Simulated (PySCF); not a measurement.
# C₅H₁₂FOPSi: what the fields show

Input

```
{"job": {"kind": "nmr", "xc": "PBE0", "basis": "pcSseg-1"}, "charge": 0, "multiplicity": 1}
C      3.105884    -0.095647     0.081954
P      1.445923     0.151167    -0.605299
O      1.380398     0.215559    -2.102564
C      0.789056     1.663751     0.192279
C     -0.639162     1.942869    -0.298533
Si    -1.803185     0.552454     0.177151
F     -3.255051     0.768445    -0.531703
C     -1.036601    -1.058815    -0.398632
C      0.413082    -1.192387     0.090878
H      3.504633    -1.047594    -0.296866
H      3.099869    -0.110812     1.181711
H      3.757435     0.715573    -0.273649
H      0.839216     1.551465     1.289727
H      1.470889     2.487036    -0.078074
H     -0.627149     2.008174    -1.400037
H     -1.004395     2.910602     0.081060
H     -2.037397     0.533822     1.653578
H     -1.038001    -1.055230    -1.502144
H     -1.641918    -1.920983    -0.075712
H      0.860151    -2.143399    -0.244394
H      0.484206    -1.174030     1.192518
```

Run with:

```sh
OMP_NUM_THREADS=1 python probes_run.py task.json out
```

Geometry: PBE0-D3(BJ)/def2-SVP.

The calculation used PySCF 2.14.0, PBE0/pcSseg-1, SCF density, gas phase, non-relativistic.

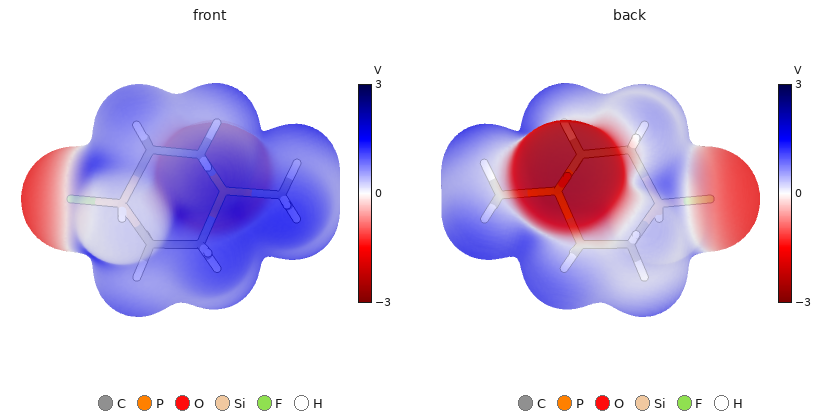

Figure 1. The electrostatic potential painted on the density surface at 0.002 e/bohr³, seen from the front and from behind; red is negative and blue positive.

> Where is the surface potential most negative and most positive?

The most negative region (about −2.3 V) lies over O3, the most positive (about +1.4 V) over the H, P and Si atoms. O3 is a likely acceptor of a hydrogen bond.

> What dipole moment does the calculation give?

Its dipole moment is 4.66 D.

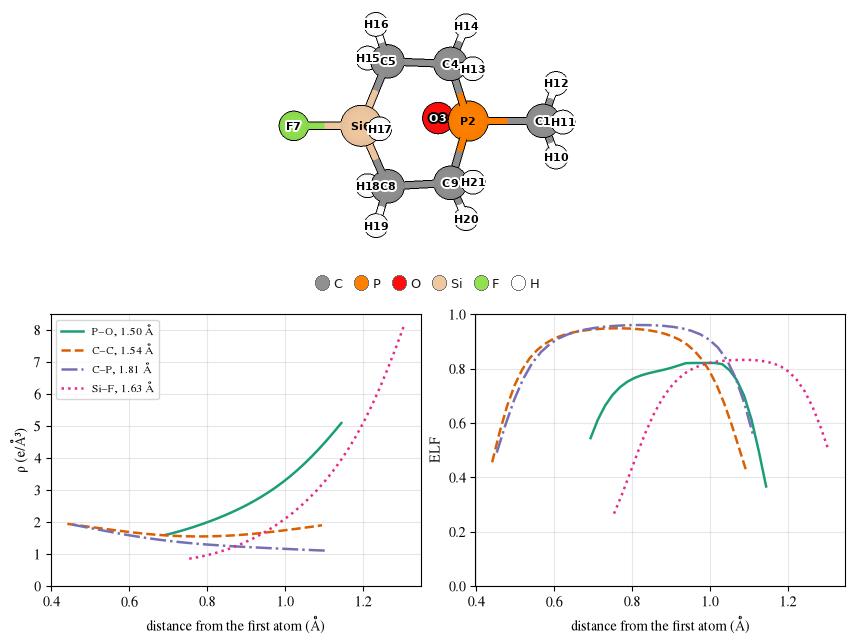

Figure 2. Electron density and ELF along straight lines between neighbouring atoms. The curves leave out the atomic cores. The structure is drawn too.

> What can be read from the curves?

P–O (1.50 Å): ρ at the midpoint is about 1.8 e/Å³; the ELF peaks at about 0.80 between the atoms; a short, strongly polar bond.
C–C (1.54 Å): ρ is about 1.6 e/Å³ halfway; the ELF peaks at about 0.95 between the atoms, as expected for a shared electron pair.
C–P (1.81 Å): ρ at the midpoint is about 1.2 e/Å³; the ELF peaks at about 0.95 between the atoms; a shared electron pair.
Si–F (1.63 Å): ρ is about 1 e/Å³ halfway; the ELF peaks at about 0.85 in the valence shell of F, 0.6 Å from its nucleus, and is about 0.50 at the midpoint.

The PBE0/pcSseg-1 NMR shielding run behind this (21 atoms in its input) took 58 s (wall time) on one thread of Arm Neoverse V2, with a peak memory of 1.1 GiB. The host was shared with other jobs, which can slow a run.
